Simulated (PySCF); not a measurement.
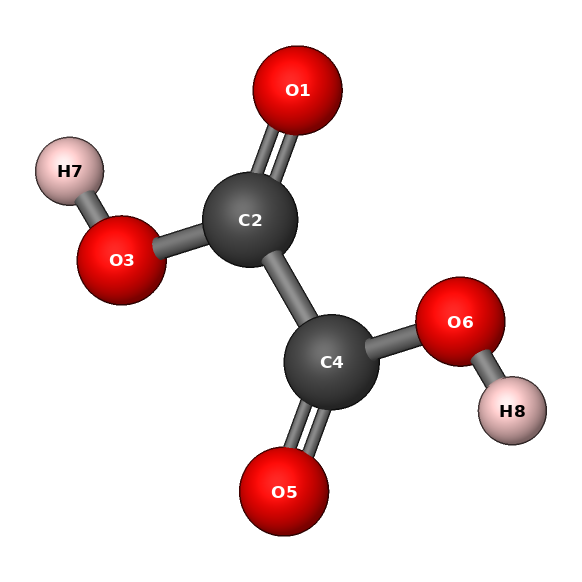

The questions are on isotropic NMR shieldings of the O atoms. The geometry was computed by an optimisation with GFN2-xTB. No frequency run is at hand to confirm it as a minimum. Method: GIAO PBE0/pcSseg-1 NMR shielding, non-relativistic, gas phase (PySCF 2.14.0).

List the isotropic NMR shieldings of the O atoms.

```
atom  σ (ppm)
  O1   −107.5
  O3    127.8
  O5   −107.5
  O6    127.8
```

Cost: the PBE0/pcSseg-1 NMR shielding run behind this (8 atoms in its input) took 16 s on one thread (processor not recorded).
